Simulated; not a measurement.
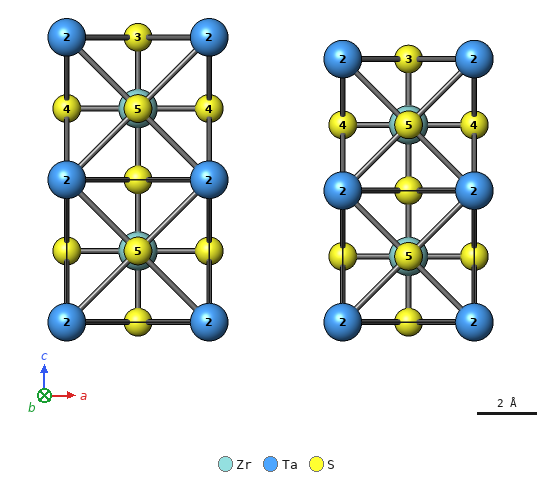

Two geometries of solid ZrTaS3 (a generated structure, set up in Pm-3m) (coarse preliminary run), drawn at one scale. One is the start of a relaxation, the other its converged end. A ball-and-stick model of the cell of the calculation, repeated 1 × 1 × 2 with one cell outlined, seen along the b axis.

These are results of DFT PBE, scalar-relativistic, plane waves, PAW, not measurements. (plane-wave cutoff 420 eV; k-point mesh 4 × 4 × 4; occupations gaussian; smearing width 0.1 eV; collinear spin; cell and atoms relaxed; force threshold 0.04 eV/Å; at most 70 steps)

Which one is relaxed?

The left one is the relaxed one. After 4 accepted moves (5 points after the start) the energy has fallen by 1.913 eV per cell of the calculation. All forces vanish by symmetry, so only the cell relaxes. The pressure goes from 30.46 to 0.04 GPa. The SCF was repeated once at an unchanged geometry on a basis and grid sized afresh for the cell, which shifted the energy by 8.9 meV per cell of the calculation at most. No atom moves by more than 0.005 Å relative to the cell. The volume changes by +26.9 %, with a = b = c 4.510 → 4.883 Å (+8.3 %). Near-neighbour distances that change, for instance: S–Ta 3.189 → 3.453 Å, S–Zr 2.255 → 2.442 Å. The space group stays Pm-3m (No. 221). The run may lie on a higher electronic state than the lowest, so the end point isn't shown to be the ground-state structure.

Run time: the PBE cell relaxation behind this (5 atoms in its input) took 31 s on one thread of Intel Xeon Platinum 8488C (Sapphire Rapids), with a peak memory of 0.52 GiB. Command: `dft run input.yaml --threads 1 --pin off --max-ram 2560MiB --backend cpu --events-out ev --progress --plain --runs-dir out`. The host was shared, and the program was a development build.
